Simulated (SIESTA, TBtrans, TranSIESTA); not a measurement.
# Green-function transport: Sb chain with one bond drawn out by 0.3 Å, first of a series, part 5 of 5

Aim: the trend of the conductance over a series that starts from Sb chain with one bond drawn out by 0.3 Å. The current runs along the third cell vector; the first and last atoms are layers of the leads.

SIESTA 5.4.2, TranSIESTA 5.4.2 and TBtrans 5.4.2; PBEsol, numerical atomic orbitals (SZP), PseudoDojo norm-conserving files converted to PSML; Green functions with half-infinite leads (the session's first sound run).

So far, transmission at the Fermi level: step 4 (transmission at zero bias, case stretch 0.3 Å) 2.72; step 16 (another cell, case stretch 1.8 Å, bias 0.5 V) 0.174; step 17 (another cell, case stretch 2.5 Å) 0.0235; step 19 (another cell, case stretch 2.5 Å, bias 0.5 V) 0.0232; step 20 (another cell, case stretch 3.2 Å) 0.00174.

## (22) Self-consistent junction under bias, box 9 × 9 × 30.7 Å, case stretch 3.2 Å, bias 0.5 V

This step: PBEsol, numerical atomic orbitals (SZP), PseudoDojo norm-conserving files converted to PSML; open system by non-equilibrium Green functions (TranSIESTA 5.4.2).

At this level the bias starts from its own zero-bias density: 0.5 V.

The input, DEV.fdf:

```
SystemLabel DEV
NumberOfAtoms 10
NumberOfSpecies 1
%block ChemicalSpeciesLabel
  1 51 Sb
%endblock ChemicalSpeciesLabel
LatticeConstant 1.0 Ang
%block LatticeVectors
  9.000000 0.000000 0.000000
  0.000000 9.000000 0.000000
  0.000000 0.000000 30.700000
%endblock LatticeVectors
AtomicCoordinatesFormat Ang
%block AtomicCoordinatesAndAtomicSpecies
  4.500000 4.500000 1.375000 1
  4.500000 4.500000 4.125000 1
  4.500000 4.500000 6.875000 1
  4.500000 4.500000 9.625000 1
  4.500000 4.500000 12.375000 1
  4.500000 4.500000 18.325000 1
  4.500000 4.500000 21.075000 1
  4.500000 4.500000 23.825000 1
  4.500000 4.500000 26.575000 1
  4.500000 4.500000 29.325000 1
%endblock AtomicCoordinatesAndAtomicSpecies
XC.Functional GGA
XC.Authors PBEsol
PAO.BasisSize SZP
PAO.EnergyShift 0.01 Ry
PAO.SplitNorm 0.15
Mesh.Cutoff 250 Ry
ElectronicTemperature 300 K
Spin non-polarized
MaxSCFIterations 120
SCF.MustConverge true
SCF.DM.Tolerance 0.002
SCF.H.Tolerance 0.03 eV
TS.SCF.DM.Tolerance 0.0001
TS.SCF.H.Tolerance 3.675e-04 Ry
SCF.Mixer.Method Pulay
SCF.Mixer.Weight 0.1
SCF.Mixer.History 4
WriteMullikenPop 1
%block kgrid.MonkhorstPack
  1 0 0 0.0
  0 1 0 0.0
  0 0 5 0.0
%endblock kgrid.MonkhorstPack
%block TS.Elecs
  Left
  Right
%endblock TS.Elecs
%block TS.Elec.Left
  HS ELEC.TSHS
  DM-init bulk
  chemical-potential Left
  semi-inf-direction -A3
  electrode-position 1
  bulk true
  Eta 0.0001 eV
  Out-of-core true
  tbt.Out-of-core false
%endblock TS.Elec.Left
%block TS.Elec.Right
  HS ELEC.TSHS
  DM-init bulk
  chemical-potential Right
  semi-inf-direction +A3
  electrode-position end -1
  bulk true
  Eta 0.0001 eV
  Out-of-core true
  tbt.Out-of-core false
%endblock TS.Elec.Right
%block TS.ChemPots
  Left
  Right
%endblock TS.ChemPots
%block TS.ChemPot.Left
  mu V/2
  contour.eq
    begin
      C-Left
      T-Left
    end
%endblock TS.ChemPot.Left
%block TS.Contour.C-Left
  part circle
  from -50.0 eV + V/2 to -10 kT + V/2
  points 25
  method g-legendre
%endblock TS.Contour.C-Left
%block TS.Contour.T-Left
  part tail
  from prev to inf
  points 10
  method g-fermi
%endblock TS.Contour.T-Left
%block TS.ChemPot.Right
  mu -V/2
  contour.eq
    begin
      C-Right
      T-Right
    end
%endblock TS.ChemPot.Right
%block TS.Contour.C-Right
  part circle
  from -50.0 eV - V/2 to -10 kT - V/2
  points 25
  method g-legendre
%endblock TS.Contour.C-Right
%block TS.Contour.T-Right
  part tail
  from prev to inf
  points 10
  method g-fermi
%endblock TS.Contour.T-Right
TS.Elecs.Neglect.Principal true
TS.Contours.Eq.Pole 2.5 eV
%block TS.Contours.nEq
  neq
%endblock TS.Contours.nEq
%block TS.Contour.nEq.neq
  part line
  from -|V|/2 - 5 kT to |V|/2 + 5 kT
  delta 0.02 eV
  method mid-rule
%endblock TS.Contour.nEq.neq
SaveElectrostaticPotential true
DM.UseSaveDM true
SolutionMethod transiesta
TS.Voltage 0.5 eV
TS.SCF.dQ.Converge false
TS.Contours.nEq.Eta 0.005 eV
```

Run with:

```sh
OMP_NUM_THREADS=1 mpirun -n 4 siesta DEV.fdf > s5.scf0.5.out
```

The log of the run:

```text
[...]
initatomlists: Number of atoms, orbitals, and projectors:     10   140   180
siesta: k-grid: Number of k-points = 3
ts: Voltage                                         =    0.5000 Volts
Attempting to read DM, EDM from TSDE file... Succeeded...
InitMesh: MESH = 90 x 90 x 300 = 2430000
[...]
iscf     Eharris(eV)        E_KS(eV)     FreeEng(eV)     dDmax    Ef(eV) dHmax(eV)
[...]
ts-scf:    6   -30221.389039   -30221.357286   -30221.357286  0.001011 -4.565717  0.012899
ts-q:    59.121    44.132     0.843    44.132     0.838 -0.658E-01
[...]
ts-q:    59.121    44.132     0.843    44.132     0.838 -0.665E-01
ts-scf:    9   -30221.358366   -30221.359248   -30221.359248  0.000040 -4.565717  0.001878
[...]
SCF Convergence by DM+H criterion
max |DM_out - DM_in|         :     0.0000395426
max |H_out - H_in|      (eV) :     0.0018782201
     Q(TS) - Q(dev)          :    -0.0664541957
SCF cycle converged after 9 iterations
Total charge                  [Q]  :    149.93355
Excess charge                [dQ]  : -6.64542E-02
siesta:         Total =  -24672.572968
siesta:         Fermi =      -4.565717
dhscf: Vacuum level (max, mean) =    0.302537   -0.135738 eV
Job completed
```

Elapsed: 6.6 s, on 4 MPI ranks of Arm Neoverse V2, shared host; peak memory 0.92 GiB.

The open region is not held to a fixed charge; it ends 0.067 electron under neutrality, which can shift levels.

## (23) Transmission and current under bias, box 9 × 9 × 30.7 Å, case stretch 3.2 Å, bias 0.5 V

This step: PBEsol, numerical atomic orbitals (SZP), PseudoDojo norm-conserving files converted to PSML; open system by non-equilibrium Green functions (TBtrans 5.4.2).

The input, TBT.fdf:

```
TS.Voltage 0.5 eV
%block TBT.k
  1 0 0 0.0
  0 1 0 0.0
  0 0 1 0.0
%endblock TBT.k
%block TBT.Contour.line
  from -2.0125 eV to 2.0125 eV
  delta 0.025 eV
  method mid-rule
%endblock TBT.Contour.line
TBT.T.Bulk true
TBT.DOS.Gf true
TBT.T.Eig 3
TBT.Elecs.Eta 0.0001 eV
TBT.DOS.A true
TBT.Current.Orb true
%include DEV.fdf
```

Run with:

```sh
OMP_NUM_THREADS=1 mpirun -n 4 tbtrans TBT.fdf > s5.tbt0.5.out
```

The log of the run:

```text
[set-up: chosen lines alone; mixer, timer, moment and ruler lines and repeats of a warning are left out throughout]
                           *  WELCOME TO TBtrans  *
reinit: Reading from file TBT.fdf
reinit: System Label: DEV
tbt: Number of transport k-points = 1
tbt: Electronic temperature (reference)             =  300.0000 K
tbt: Voltage                                        =    0.5000 Volts
tbt:           >> Electrodes <<
tbt: >> Left
tbt:   Chemical shift                               =    0.250000 eV
tbt:   Electronic temperature                       =  300.000000 K
[...]
tbt:   Chemical shift                               =   -0.250000 eV
tbt:   Electronic temperature                       =  300.000000 K
tbt:   Electrode self-energy imaginary Eta          =  0.1000E-03 eV
ts:              >> TBtrans contour <<
 Left principal cell is perfect!
 Right principal cell is perfect!
Region (4): [A]-device
  [ 4 -- 7 ]
  [ 1 -- 3 ]
  [ 4 -- 5 ]
  [ 8 -- 10 ]
  [ 6 -- 7 ]
Region (4): [TRI] device region
tbt: [memory] sum of electrode and sparse: 395.531 kB
tbt: Estimated file size of DEV.TBT.nc: 1.196 MB
[...]
Currents (ensure entire Fermi function window):
Left -> Right, V [V] / I [A]: 0.500000     V / 0.336855E-07 A
Left -> Right, V [V] / P [W]: 0.500000     V / -.781476E-08 W
```

Run time: 0.99 s. Hardware: 4 MPI ranks; peak memory 0.22 GiB.

The current is 67.4 nA for both spins, so I/V is 0.00174 G0. TBtrans prints one spin, half of that. By hand: Landauer's sum over the window from -0.25 to 0.25 eV: T at five even points is 0.00141, 0.00157, 0.00173, 0.00191, 0.00209, Simpson's rule gives a mean of 0.00174, and I ≈ 77.48 µS × 0.00174 × 0.5 V = 67.3 nA, with sharp Fermi edges.

## (24) The series

This step: conductance over a series of junctions (SIESTA post-processed).

The members are gathered to read the trend.

The conductance by stretch:

| stretch (Å) | conductance (G0 = 2e²/h, a cell) |
| --- | --- |
| 0.30 | 2.72 |
| 0.70 | 1.75 |
| 1.20 | 0.715 |
| 1.80 | 0.176 |
| 2.50 | 0.0235 |
| 3.20 | 0.00174 |

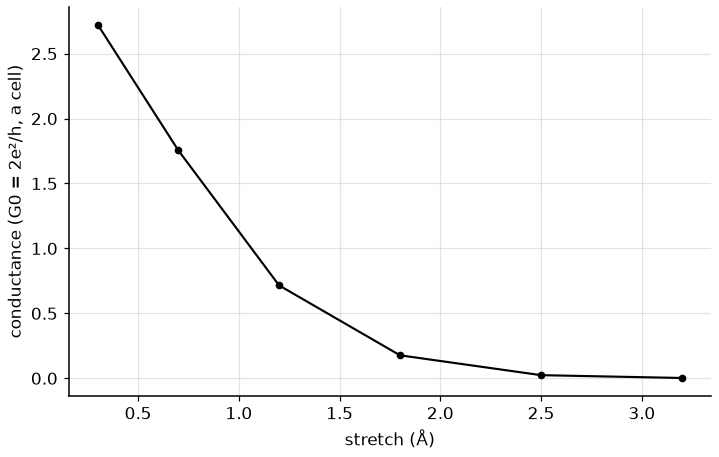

Conductance against stretch.

The thermopower by stretch:

| stretch (Å) | thermopower (μV/K) |
| --- | --- |
| 0.30 | -0.326 |
| 0.70 | -1.25 |
| 1.20 | -2.12 |
| 1.80 | -3.06 |
| 2.50 | -4.32 |
| 3.20 | -5.74 |

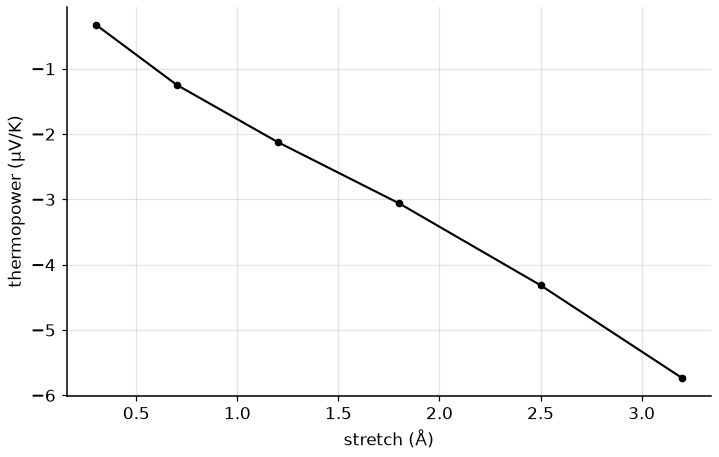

Thermopower against stretch.

## (25) Summary of results

| Property | Result |
| --- | --- |
| conductance, stretch 0.3 Å | 2.72 G₀ |
| conductance, stretch 3.2 Å | 0.00174 G₀ |

What this shows: The conductance goes from 2.72 to 0.00174 G0 as the stretch goes from 0.3 to 3.2 Å, falling at every step. In the case stretch 0.3 Å the junction passes 91 % of what the lead's channels allow, close to ballistic. The geometry stands as built, unrelaxed; at zero bias the first case bears forces up to 0.67 eV/Å on atoms away from the electrode layers. The gap nears the reach of the confined orbitals, which cut the vacuum tails short, so tunnelling comes out too weak there. The leads are evenly spaced chains of single atoms, an idealisation: real ones can dimerise or buckle, and some carry moments. Of the session's 36 records, 14 are not shown: repeated electrode runs and relaxations, cycles of the same form as earlier ones, some side tests of settings, or summaries that rest on unsound runs.

[Logs are printed without paths, hosts, clocks, repeated set-up lines and the standing remarks that a program may print on its own settings, such as how far it seeks lower states.]

[Hosts, paths, dates, database ids (printed as entryN), source tags and the programs' standing remarks are cut or masked in the printed files.]

[The hand estimate by Mott's formula is printed only where it lies within 25 % of the full integral.]
